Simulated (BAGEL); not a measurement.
**HF/3-21G (density fitting with qzvpp-jkfit) run of SiHF3 (SMILES F[SiH](F)F)**

What is the energy change on altering one bond length of SiHF3 at HF/3-21G (density fitting with qzvpp-jkfit)? 

Program for the calculation: BAGEL 1.2.2.

18 further runs of the same task are left out: 1 that didn't finish, 17 set aside as unsound or not needed.

### 1 The structure to begin with

SiHF3 has 5 atoms, charge 0, and is taken as a singlet. As SMILES, `F[SiH](F)F`. Geometry: relaxed at PBE0-D4/def2-TZVP.

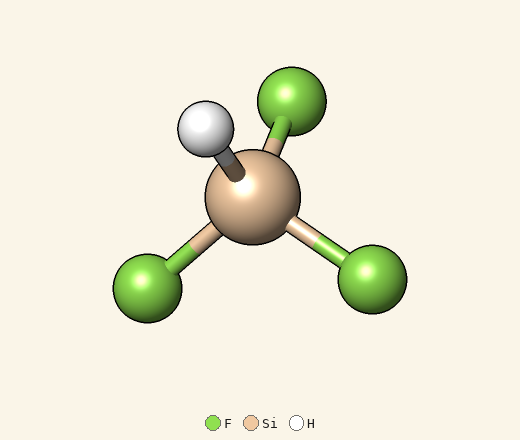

The structure, seen from a chosen angle (fluorine green, silicon light orange, hydrogen white).

### 2 A single-point energy at HF/3-21G (density fitting with qzvpp-jkfit)

input.json reads:

```json
{ "bagel": [

{
  "title": "molecule",
  "basis": "3-21g",
  "df_basis": "qzvpp-jkfit",
  "angstrom": true,
  "geometry": [
    { "atom": "F", "xyz": [   -0.447100,   -0.082200,    1.491300 ] },
    { "atom": "Si", "xyz": [    0.040700,    0.001700,   -0.001800 ] },
    { "atom": "F", "xyz": [   -0.597100,    1.281400,   -0.657200 ] },
    { "atom": "F", "xyz": [   -0.495900,   -1.263300,   -0.767200 ] },
    { "atom": "H", "xyz": [    1.499400,    0.062400,   -0.065100 ] }
  ]
},
{
  "title": "hf"
},
{
  "title": "print",
  "file": "orbitals.molden",
  "orbitals": true
}

]}
```

The run is started by

```console
$ BAGEL_NUM_THREADS=1 BAGEL input.json > input.out
```

The program printed:

```text
* using 1 threads per process

  ===============================================================
  ===============================================================

  *** Geometry ***

  { "atom" : "F", "xyz" : [     -0.844897,     -0.155335,      2.818149 ] },
  { "atom" : "Si", "xyz" : [      0.076912,      0.003213,     -0.003402 ] },
  { "atom" : "F", "xyz" : [     -1.128355,      2.421495,     -1.241928 ] },
  { "atom" : "F", "xyz" : [     -0.937115,     -2.387291,     -1.449798 ] },
  { "atom" : "H", "xyz" : [      2.833455,      0.117919,     -0.123021 ] },

  Number of auxiliary basis functions:      377

  Since a DF basis is specified, we compute 2- and 3-index integrals:
    o Being stored without compression. Storage requirement is 0.005 GB

  Number of basis functions:       42
  Number of electrons      :       42

    * METHOD: MOLECULE                             0.09

  *** RHF ***

  === Nuclear Repulsion ===
   188.4078504027

      * DIIS with orbital gradients will be used.

  === RHF iteration (3-21g) ===
      0       -584.68419515          0.03627883           0.02
      1       -584.82549896          0.02008237           0.02
      2       -584.87264628          0.00096072           0.02
      3       -584.87295865          0.00016376           0.02
      4       -584.87296941          0.00003235           0.02
      5       -584.87296981          0.00000464           0.02
      6       -584.87296982          0.00000051           0.02
      7       -584.87296982          0.00000015           0.02
      8       -584.87296982          0.00000006           0.02
      9       -584.87296982          0.00000001           0.02
     10       -584.87296982          0.00000000           0.02
    * SCF iteration converged.

    * Permanent dipole moment:
           (   -0.769664,    -0.032060,     0.033595) a.u.

    * METHOD: HF                                   0.28

    * METHOD: PRINT                                0.01

  ===============================================================
```

It took 0.5 s on 1 thread of Arm Neoverse V1, shared host.

### 3 The distorted shape, same level

job.json reads:

```json
{ "bagel": [

{
  "title": "molecule",
  "basis": "3-21g",
  "df_basis": "qzvpp-jkfit",
  "angstrom": "true",
  "geometry": [
    { "atom": "F", "xyz": [    0.196830,    1.435823,    2.409794 ] },
    { "atom": "Si", "xyz": [    0.684630,    1.519723,    0.916694 ] },
    { "atom": "F", "xyz": [    0.046830,    2.799423,    0.261294 ] },
    { "atom": "F", "xyz": [   -0.495900,   -1.263300,   -0.767200 ] },
    { "atom": "H", "xyz": [    2.143330,    1.580423,    0.853394 ] }
  ]
},
{ "title": "hf" },
{ "title": "print", "file": "orbitals.molden", "orbitals": "true" }

]}
```

The run is started by

```console
$ BAGEL_NUM_THREADS=1 BAGEL job.json > job.out
```

The program printed:

```text
* using 1 threads per process

  ===============================================================
  ===============================================================

  *** Geometry ***

  { "atom" : "F", "xyz" : [      0.371955,      2.713312,      4.553851 ] },
  { "atom" : "Si", "xyz" : [      1.293763,      2.871860,      1.732301 ] },
  { "atom" : "F", "xyz" : [      0.088496,      5.290143,      0.493774 ] },
  { "atom" : "F", "xyz" : [     -0.937115,     -2.387291,     -1.449798 ] },
  { "atom" : "H", "xyz" : [      4.050307,      2.986567,      1.612681 ] },

  Number of auxiliary basis functions:      377

  Since a DF basis is specified, we compute 2- and 3-index integrals:
    o Being stored without compression. Storage requirement is 0.005 GB

  Number of basis functions:       42
  Number of electrons      :       42

    * METHOD: MOLECULE                             0.09

  *** RHF ***

  === Nuclear Repulsion ===
   151.1664114060

      * DIIS with orbital gradients will be used.

  === RHF iteration (3-21g) ===
      0       -584.20802369          0.04154746           0.02
      1       -583.52652134          0.05233307           0.02
      2       -584.40535875          0.02174245           0.02
      3       -584.46101443          0.01228082           0.02
      4       -584.51141191          0.00514152           0.02
      5       -584.52351378          0.00429496           0.02
      6       -584.54268227          0.00265070           0.02
      7       -584.54313965          0.00177539           0.02
      8       -584.54370461          0.00045408           0.02
      9       -584.54375837          0.00015306           0.02
     10       -584.54376276          0.00001615           0.02
     11       -584.54376288          0.00000532           0.02
     12       -584.54376289          0.00000076           0.02
     13       -584.54376289          0.00000049           0.02
     14       -584.54376289          0.00000015           0.02
     15       -584.54376289          0.00000011           0.02
     16       -584.54376289          0.00000009           0.02
     17       -584.54376289          0.00000005           0.02
     18       -584.54376289          0.00000002           0.02
     19       -584.54376289          0.00000001           0.02
    * SCF iteration converged.

    * Permanent dipole moment:
           (   -1.520110,    -1.723011,    -0.987241) a.u.

    * METHOD: HF                                   0.46

    * METHOD: PRINT                                0.01

  ===============================================================
```

Wall time 0.68 s (1 thread of Arm Neoverse V1, shared host).

### 4 What came out

At HF/3-21G (density fitting with qzvpp-jkfit):

| quantity | value |
| --- | --- |
| first shape: total energy | -584.87297 Eh |
| first shape: dipole moment | 1.96 D |
| first shape: HOMO energy | -15.29 eV |
| first shape: LUMO energy | 5.74 eV |
| first shape: HOMO–LUMO gap | 21.03 eV |
| distorted shape: total energy | -584.54376 Eh |
| distorted shape: dipole moment | 6.36 D |
| distorted shape: HOMO energy | -9.08 eV |
| distorted shape: LUMO energy | -2.53 eV |
| distorted shape: HOMO–LUMO gap | 6.55 eV |
| energy change with the Si2–F4 bond stretched from 1.573 to 3.460 Å | 8.958 eV |

**Reading.** One bond (distorted shape) is far stretched, which a spin-restricted single reference describes badly; a broken-symmetry solution may lie lower. With the Si2–F4 bond stretched from 1.573 to 3.460 Å the energy rises by 8.96 eV (207 kcal/mol). The first shape isn't relaxed at this level, so the change isn't measured from a minimum. A restricted reference can't describe the breaking bond well at this length.
